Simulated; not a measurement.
# GaSiH7O (SMILES [SiH3][OH+][GaH3-]): methods side by side

GaSiH7O has 10 atoms, charge 0, and is taken as a singlet. SMILES: `[SiH3][OH+][GaH3-]`. The shape is that of a PBE0-D4/def2-TZVP optimisation.

Each level gives the electronic atomisation energy (eV). The values are calculated. Electronic energies at fixed atoms, without zero-point motion or spin-orbit coupling.

| level | kind | program | value (eV) | CPU time (all runs) |
| --- | --- | --- | --- | --- |
| HF/6-31G* (spherical functions) | Hartree–Fock | unnamed code | 21.05 | 3.3 s |
| r2SCAN/6-31G* (spherical functions) | meta-GGA | unnamed code | 28.51 | 33 s |
| BHLYP/6-31G* (spherical functions) | global hybrid | unnamed code | 27.77 | 13 s |
| r2SCAN0/6-31G* (spherical functions) | hybrid meta-GGA | unnamed code | 28.22 | 27 s |
| CAM-B3LYP/6-31G* (spherical functions) | range-separated hybrid | unnamed code | 28.62 | 14 s |
| HSE06/6-31G* (spherical functions) | range-separated hybrid | unnamed code | 27.86 | 22 s |
| B2PLYP/6-31G* (spherical functions) | double hybrid | unnamed code | 27.38 | 16 s |
| PBE-QIDH/6-31G* (spherical functions) | double hybrid | unnamed code | 27.19 | 16 s |

All-electron rows without a relativistic Hamiltonian named are non-relativistic. The values span 21.05 to 28.62 eV. CPU times are rough (shared hosts).

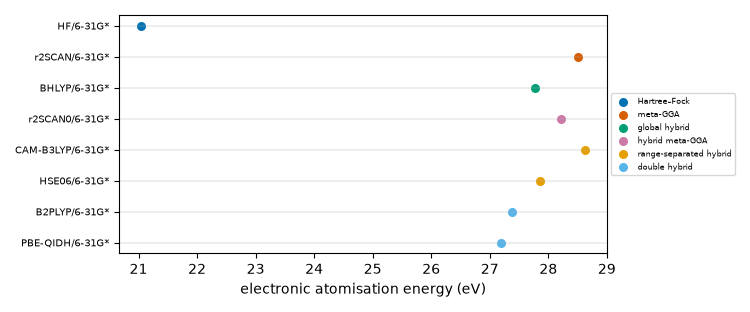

The values of the table, level by level.

Hardware used for the timed runs behind this: one thread of Arm Neoverse V1. The machines were shared, and the program was a development build.
